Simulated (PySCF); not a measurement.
CH$_{2}$O$_{2}$···NH$_{4}$ (charge +1)

Input file:

```
{"job": {"kind": "inter", "xc": "wB97M-D3(BJ)", "basis": "def2-TZVPD", "pairs": false}, "charge": 1, "multiplicity": 1, "parts": [{"atoms": "0-4", "charge": 0, "multiplicity": 1}, {"atoms": "5-9", "charge": 1, "multiplicity": 1}]}
O      0.608758    -0.599147    -0.352060
C     -0.247185     0.304261     0.017216
O     -0.005139     1.498677     0.071912
H      1.466875    -0.202193    -0.579110
H     -1.223609    -0.138476     0.277358
N     -0.947586     3.859659     0.688413
H     -1.350896     3.913987     1.626876
H     -0.664881     2.848214     0.457724
H     -1.632910     4.201377     0.010129
H     -0.117600     4.457258     0.649743
```

Run with:

```sh
OMP_NUM_THREADS=1 python cluster_run.py task.json out
```

Geometry: PBE0-D3(BJ)/def2-SVPD.

Method: PySCF 2.14.0, wB97M-D3(BJ)/def2-TZVPD, SCF density, gas phase.

### What will maps of the electron density and electron localisation function show?

O3···H8 (1.55 Å): the density falls to about 0.43 e/Å³ on the way; the ELF dips to about 0.20 between them: by its geometry a hydrogen bond between the two molecules, with no shared pair.
C–O (1.22 Å): the density is about 3.3 e/Å³ at the midpoint; the ELF peaks at about 0.85 between the atoms; a short, multiple covalent bond.
O–H (0.97 Å): ρ at the midpoint is about 3.8 e/Å³; the ELF climbs to about 1 towards the hydrogen, as it does in any bond to H (an ordinary covalent bond to hydrogen).
C–O (1.30 Å): ρ is about 2.8 e/Å³ halfway; the ELF peaks at about 0.90 between the atoms (a polar covalent bond).

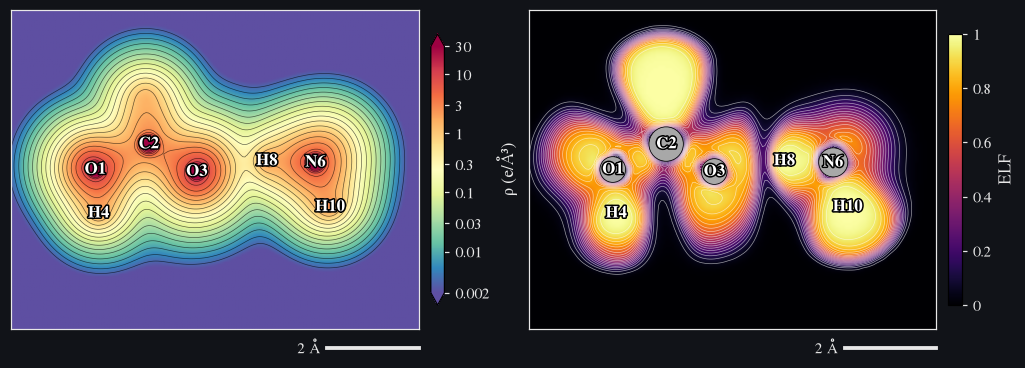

Computed electron density and electron localisation function on the plane of atoms H8, N6 and H10, in this order. Grey discs cover the atomic cores in the ELF map. 

The PySCF run behind this (10 atoms in its input) took 39 s (wall time) on one thread of Intel Xeon 6975P-C, with a peak memory of 0.64 GiB. The host was shared, so the time is rough.
